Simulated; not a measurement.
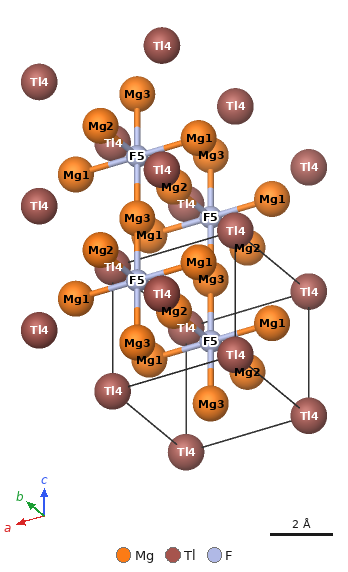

This is the input geometry for a relaxation of solid Mg3TlF (a generated structure, set up in Pm-3m). A ball-and-stick model of the cell of the calculation, repeated 1 × 2 × 2 with one cell outlined, seen from a free direction.

These are results of DFT PBE, scalar-relativistic, plane waves, PAW, not measurements.

Input file:
```yaml
crystal:
  lattice:
    - [4.66525131, 0.0, 0.0]
    - [0.0, 4.66525131, 0.0]
    - [0.0, 0.0, 4.66525131]
  atoms:
    - { symbol: Mg, position: [0.0, 0.5, 0.5] }
    - { symbol: Mg, position: [0.5, 0.0, 0.5] }
    - { symbol: Mg, position: [0.5, 0.5, 0.0] }
    - { symbol: Tl, position: [0.0, 0.0, 0.0] }
    - { symbol: F, position: [0.5, 0.5, 0.5] }
basis:
  ecutwfc: 420
kpoints:
  mp_grid: { grid: [8, 8, 8] }
hamiltonian:
  xc: pbe
scf:
  occupations: { method: gaussian, width: 0.1 }
output:
  forces: true
  stress: true
  eigenvalues: true
relax:
  adjacent_minimum: "off"
  f_tol: 0.01
  max_steps: 80
  cell: { stress_tol: 0.05 }
```

Command:
```bash
dft run input.yaml --threads 1 --pin off --max-ram 2048MiB --backend cpu --events-out ev --progress --plain --runs-dir out
```

Q: Predict the outcome.

A: The energy falls by 12.5 meV per cell of the calculation in 2 accepted moves (3 points after the start). All forces vanish by symmetry, so only the cell relaxes. Pressure: −1.21 GPa at the start and −0.03 GPa at the end. The SCF was repeated once at an unchanged geometry on a basis and grid sized afresh for the cell, which shifted the energy by 2.3 meV per cell of the calculation at most. No atom moves by more than 0.005 Å relative to the cell. Cell: a = b = c 4.665 → 4.616 Å (−1.0 %). Volume −3.1 %. Some distances before and after: Mg1–F5 2.333 → 2.308 Å. The space group stays Pm-3m (No. 221).

Step by step:

```csv
step,"E − E(0), meV/atom","pressure, GPa","volume, Å³/atom",note
0,0.00,-1.21,20.307,
1,-2.64,-0.34,19.848,
2,-2.96,0.02,19.677,
3,-2.50,-0.03,19.677,"same geometry, new basis"
```

Final geometry:

```
CELL_PARAMETERS angstrom
4.61646 0.00000 0.00000
0.00000 4.61646 0.00000
0.00000 0.00000 4.61646
ATOMIC_POSITIONS crystal
Mg 0.00000 0.50000 0.50000
Mg 0.50000 0.00000 0.50000
Mg 0.50000 0.50000 0.00000
Tl 0.00000 0.00000 0.00000
F 0.50000 0.50000 0.50000
```

The end point in the same view:

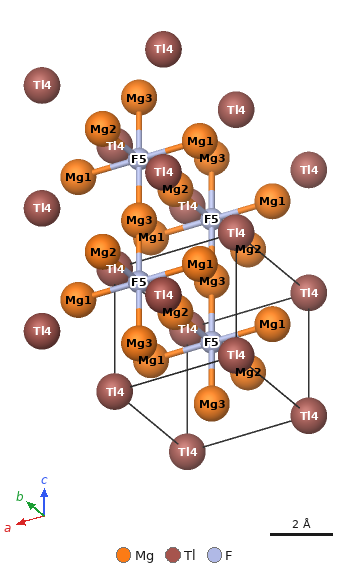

Timing: the PBE cell relaxation behind this (5 atoms in its input) needed 22 s on one thread of Arm Neoverse V1, with a peak memory of 0.39 GiB. The host was shared, and the program was a development build.
